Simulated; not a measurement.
**H$_{5}$NOSi: density, localisation and related maps**

The calculation's input:

```
crystal:
  periodic: [false, false, false]
  atoms:
    - { symbol: Si, position_ang: [0.0, 0.0, 0.0] }
    - { symbol: H, position_ang: [0.8198, 0.0, 1.4434] }
    - { symbol: "N", position_ang: [1.9526, 0.0, 0.5176] }
    - { symbol: H, position_ang: [2.4509, -0.918, 0.3369] }
    - { symbol: H, position_ang: [2.4539, 0.918, 0.3453] }
    - { symbol: H, position_ang: [-0.6877, 1.1914, -0.4862] }
    - { symbol: O, position_ang: [-0.7913, -1.3709, -0.5594] }
    - { symbol: H, position_ang: [-1.2459, -1.8365, 0.2129] }
basis:
  gaussian: { orbitals: def2-SVP }
hamiltonian:
  xc: pbe
relax:
  f_tol: 0.15
  max_steps: 25
  restrain:
    - { distance: [1, 2], at: 2.26, k: 30.0 }
    - { distance: [0, 1], at: 1.46, k: 30.0 }
    - { distance: [0, 2], at: 1.82, k: 30.0 }
output:
  orbitals: {}
```

Run with:

```sh
dft run input.yaml --threads 1 --pin off --max-ram 2048MiB --backend cpu --events-out ev --progress --plain --runs-dir out
```

The fields are those of the run's last geometry, not of the input's.

Not at a stationary point (largest force 1.3 eV/Å).

All numbers below come from RKS PBE/def2-SVP.

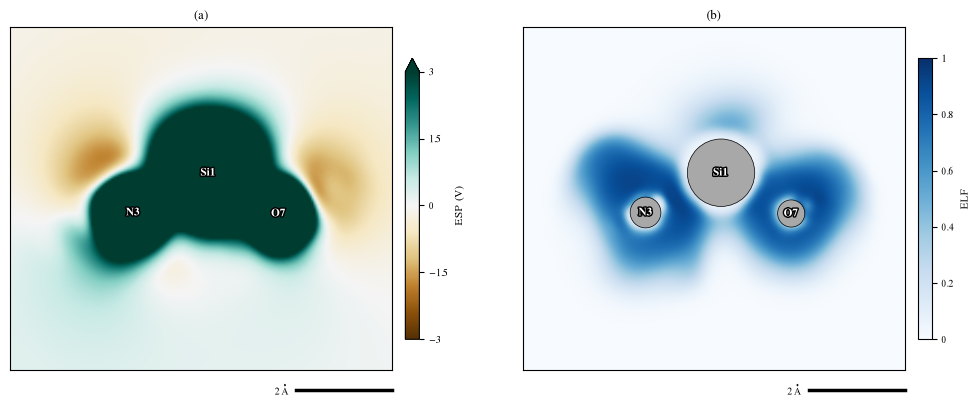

Figure 1. (a) electrostatic potential; (b) ELF on the plane of atoms N3, Si1 and O7. Grey discs cover the atomic cores in the ELF map.

Q: Describe what can be read from this map.

A: The plane passes through Si, N and O nuclei. Si–O (1.68 Å): the ELF peaks at about 0.85 between the atoms, as expected for a polar covalent bond. Si–N (1.77 Å): the ELF peaks at about 0.90 between the atoms (a polar covalent bond). The ELF also peaks beside O7 and N3, away from the bonds: lone-pair regions. In this plane, outside the dense part of the molecule, the potential is most negative (−1.8 V) near N3.

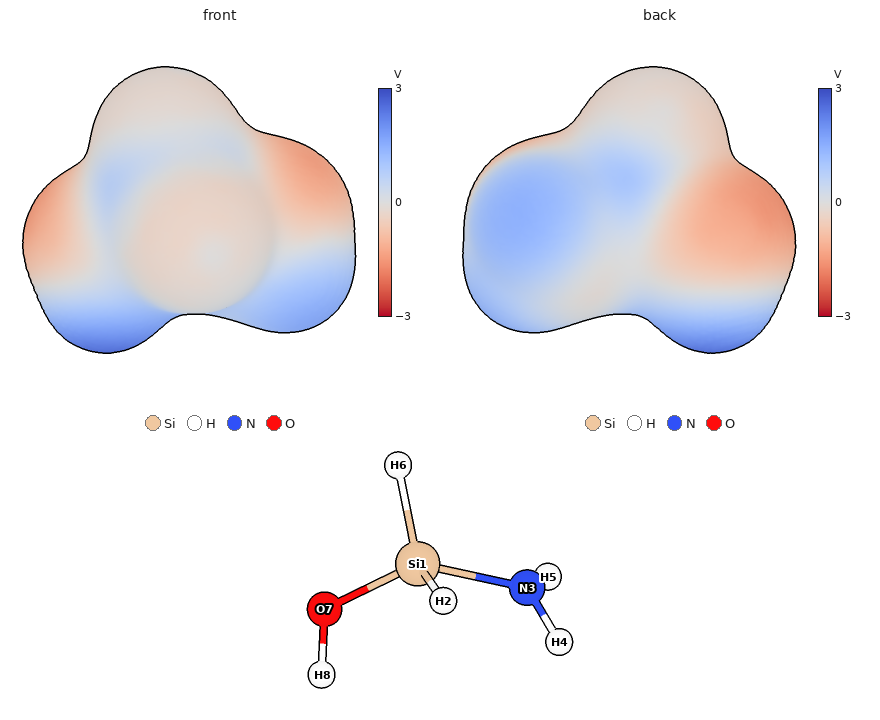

Figure 2. The electrostatic potential painted on the density surface at 0.002 e/bohr³, seen from the front and from behind; the colour scale runs from red (negative) to blue (positive). The bare structure is drawn below in the same view.

Q: Which sites attract a positive test charge, and which a negative one?

A: A positive charge is drawn to the negative regions and a negative charge to the positive ones. The most negative region (about −1.5 V) lies over O7, the most positive (about +2.4 V) over H8. O7 is a likely acceptor of a hydrogen bond.

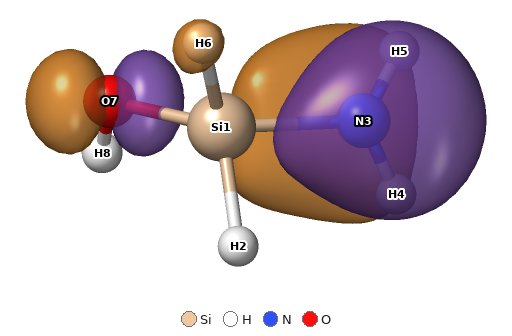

Figure 3. The HOMO at ±0.1 Å⁻³ᐟ² (orange and purple are the two phases), seen from one side.

Q: Where does this orbital lie, and at what energy?

A: Its weight (Hirshfeld) is mainly on N3 (about 70 %) and O7 (about 10 %); largely a lone pair of N3. Its energy is −5.74 eV.

Time and hardware: the PBE/def2-SVP relaxation behind this (8 atoms in its input) needed 21 s of wall time on one thread of Arm Neoverse V1, with a peak memory of 0.13 GiB. The host was shared, so the time is rough. The program was a development build.
